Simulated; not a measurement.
# PtS₂, PtSe₂ and PtTe₂ side by side

PtS₂, PtSe₂ and PtTe₂ in single layers of one structure, each computed with PBEsol. They differ in one element alone, S, Se and Te, which stand in one column of the periodic table. Each panel has its zero at its own valence-band top.

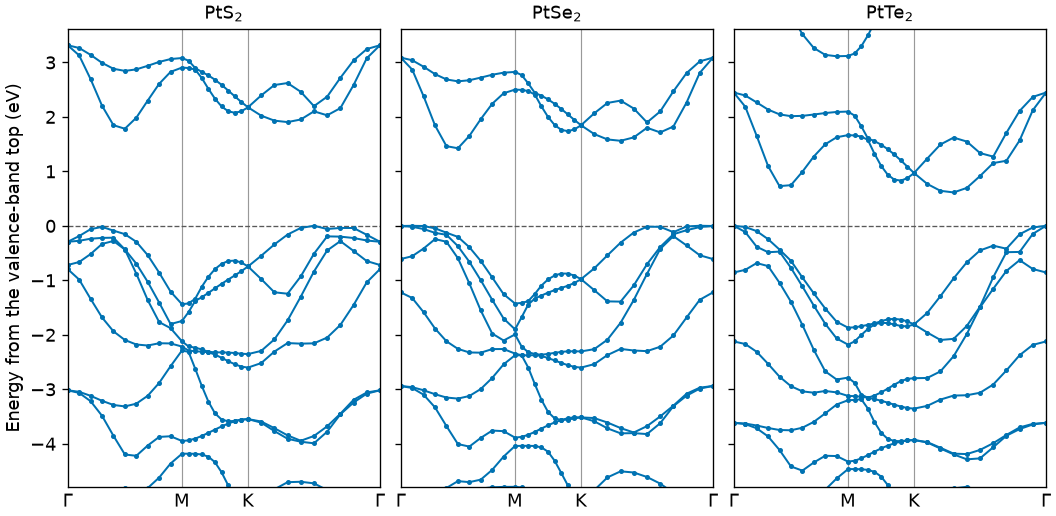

| compound | a (Å) | gap on the path (eV) | kind | valence top | conduction bottom |
| --- | --- | --- | --- | --- | --- |
| PtS₂ | 3.54 | 1.78 | indirect | between K and Γ (about 50 % of the way from K) | between Γ and M (about 50 % of the way from Γ) |
| PtSe₂ | 3.70 | 1.42 | indirect | between Γ and K (about 10 % of the way from Γ) | between Γ and M (about 50 % of the way from Γ) |
| PtTe₂ | 3.93 | 0.61 | indirect | Γ | between K and Γ (about 30 % of the way from K) |

From PtS₂ to PtTe₂ the gap falls at each step, from 1.78 to 0.61 eV. All three gaps are indirect on this path. Spin–orbit coupling is left out, which matters most for the heaviest of them.

Measured cost of the runs behind these results (SCF and bands, PBEsol, 3 atoms, k-mesh 6×6×1, cutoff 420 eV), on shared hosts:

| formula | hardware | wall time |
| --- | --- | --- |
| PtS2 | 4 threads of Arm Neoverse V1 | 2.5 s |
| PtSe2 | 4 threads of Arm Neoverse V1 | 4.1 s |
| Te2Pt | 8 threads of Arm Neoverse V2 | 1.9 s |
